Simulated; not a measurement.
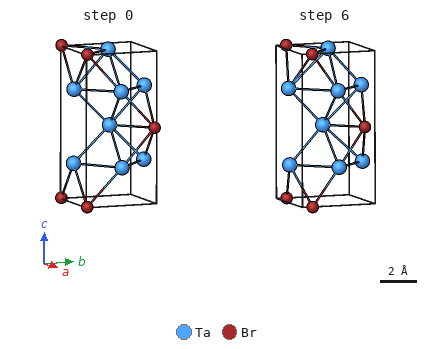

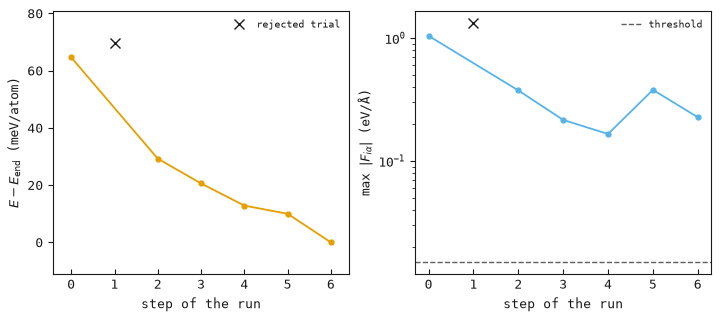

First and last geometry of a relaxation of crystalline Ta₃Br (built on the Cu3Au (L1_2)_221 type) (coarse preliminary run), with the history of the run. A ball-and-stick model of the cell of the calculation, seen slightly off an axis.

The calculation used DFT r2SCAN, scalar-relativistic, plane waves, PAW. Set-up: plane-wave cutoff 500 eV; k-point mesh 6 × 6 × 4; occupations gaussian; smearing width 0.1 eV; no spin polarisation; cell and atoms relaxed; force threshold 0.015 eV/Å; at most 120 steps.

> Read the history and describe the run.

The run was cut off at its time limit before the relaxation converged, so the last structure is only a point on the way. The energy falls by 64.6 meV per atom in 5 accepted moves (6 points after the start). Largest force component: 1 eV/Å at the start, 0.23 eV/Å at the end. Pressure: −3.19 GPa at the start and 0.10 GPa at the end. The line search rejected the trial step at point 1 of the run, counted from 0. The atom that moves furthest relative to the cell is a Br atom (0.52 Å along [1 3 0]). By element the largest moves are Br 0.52 Å, Ta 0.23 Å. Cell: a 4.216 → 4.060 Å (−3.7 %), b 4.190 → 4.309 Å (+2.8 %), c 8.606 → 8.631 Å (+0.3 %), α 89.5° → 90.0°, β 89.8° → 89.9°, γ 90.5° → 88.5°. Volume −0.7 %. Near-neighbour distances that change, for instance: Br–Ta 2.958 → 3.437 Å, Br–Ta 3.090 → 3.491 Å, Br–Ta 3.108 → 3.493 Å, Br–Ta 3.075 → 3.423 Å. The space group stays P1 (No. 1). Cost: 19 min on 1 thread of Arm Neoverse V1 (shared host), peak memory 0.95 GiB.
